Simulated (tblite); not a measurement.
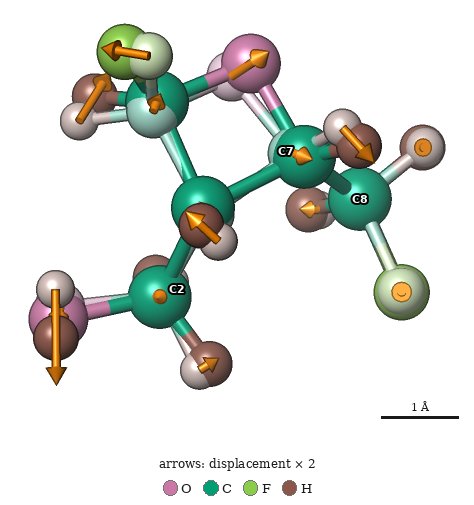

A relaxation of C5H8F2O2. The starting structure is drawn faded, the final one solid; orange arrows show the displacements, magnified 2 times. The two geometries are superimposed by the best rigid fit.

Style: ball-and-stick. Shown at a tilt.

These are results of GFN2-xTB geometry optimisation, gas phase (tblite 0.8.0), not measurements. 

**Which element moves most?**

Hydrogen: up to 0.64 Å, against 0.40 Å for oxygen.

**What happened in the run?**

The energy falls by 57.1 kJ/mol in 72 geometry steps. An H atom moves most after the best rigid fit: 0.64 Å. By element the largest moves are H 0.64 Å, O 0.40 Å, F 0.36 Å, C 0.17 Å. Near-neighbour distances that change, for instance: C–C 1.481 → 1.545 Å, C–O 1.384 → 1.435 Å, H–O 1.006 → 0.964 Å, C–C 1.486 → 1.523 Å. Among the angles between lasting bonds that change: F–C–H 114.8° → 106.5°, C–C–H 110.9° → 118.8°, O–C–H 111.0° → 104.9°. Among other motions, torsion angles change about C–O by about 25°.

Timing: the GFN2-xTB geometry optimisation behind this (17 atoms in its input) took 0.76 s of wall time on one thread of Arm Neoverse N1, with a peak memory of 0.18 GiB. The host was shared, so the time is rough.
